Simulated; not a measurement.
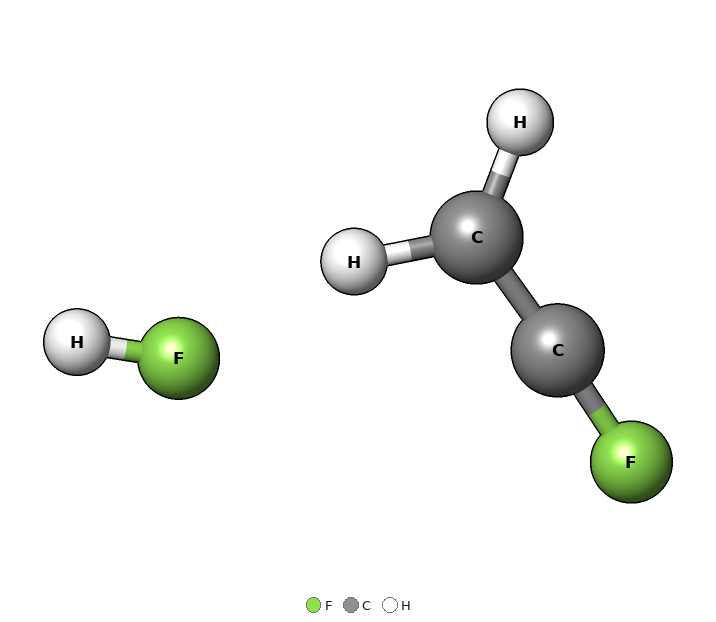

State: charge +1, singlet. The computed structure is the end point of a PBE0-D4/def2-TZVP optimisation. No frequency run is at hand to confirm it as a minimum. Method: RKS PBE-D4/def2-TZVPP.

What is the dispersion correction?

−5.3 kJ/mol.

The PBE-D4/def2-TZVPP run behind this (7 atoms in its input) took 1.2 s on 2 threads of Arm Neoverse V1. The host was shared, so the time is rough. The program was a development build.
